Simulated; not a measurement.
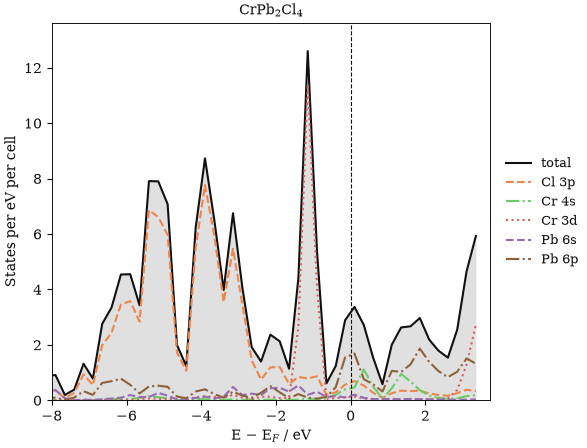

Density of states. Energies are counted from the Fermi level. The partial curves are projected on Löwdin-orthogonalised atomic shells.

The input:

```
crystal:
  lattice:
    - [0.008634, 4.87556, -0.000735]
    - [4.885854, 0.008634, 0.014848]
    - [2.424477, 2.443225, -7.452793]
  atoms:
    - { symbol: Pb, position: [0.427809, 0.36426, 0.244497] }
    - { symbol: Pb, position: [0.620193, 0.633079, 0.72504] }
    - { symbol: Cr, position: [0.996119, 0.984536, 0.009631], spin: 3, spin_axis: [-0.21444, 0.70885, 0.67197] }
    - { symbol: Cl, position: [0.663955, 0.146977, 0.6823] }
    - { symbol: Cl, position: [0.147092, 0.648845, 0.704646] }
    - { symbol: Cl, position: [0.33926, 0.836071, 0.304375] }
    - { symbol: Cl, position: [0.88826, 0.336755, 0.322673] }
kpoints:
  mp_grid: { grid: [4, 4, 3], shift: [0.0, 0.5, 0.0] }
magnetization:
  noncollinear: true
  spin_orbit: true
scf:
  occupations: { method: fermi_dirac }
  lower_state_search: "off"
  max_iter: 200
hamiltonian:
  pseudopotentials: { kind: paw_fr }
  xc: lda
  hubbard:
    projectors: all-electron-ortho-atomic
    sites: [{ species: Cr, l: d, u_eff: 1.43 }]
basis:
  ecutwfc: 420
  fft_grid_basis: typed
output:
  forces: true
  stress: true
  eigenvalues: true
  bader: true
  populations: true
  elf: true
  write_potential: true
  volumetric_format: npy
  dos:
    e_range: [-12, 8]
    de: 0.05
    projected: { site_lists: { Cl: [Cl], Cr: [Cr], Pb: [Pb] } }
    method: { smearing: { sigma: 0.1, scheme: gaussian } }
checkpoint:
  read: saved_state
```

Question: What is the density of states at the Fermi level?

Answer: It is a metal. The density of states at the Fermi level is about 3.1 per eV and cell (mean within 0.25 eV), or 0.45 per atom.

Question: Where is the tallest peak in the window, and which states make it?

Answer: The tallest peak in the window is at −1.2 eV; by projected weight it is Cr 3d almost alone.

Question: Which states dominate at the Fermi level?

Answer: By projected weight, the states within 0.3 eV of the Fermi level are Pb 6p (55 %), Cl 3p (20 %) and Cr 4s (15 %).

The run is magnetic, with a net spin moment of 5.1 μB a cell, so time reversal doesn't pair the spinor levels. The structure was built from a prototype or by substitution, so it need not be a known phase. The atoms aren't at rest in this cell (largest force 2.3 eV/Å), so the relaxed material can differ. The cell is at 14 GPa in this functional.

Timing: the run behind this (7 atoms in its input) needed 68 s of wall time on 4 threads (processor not recorded). The program was a development build.
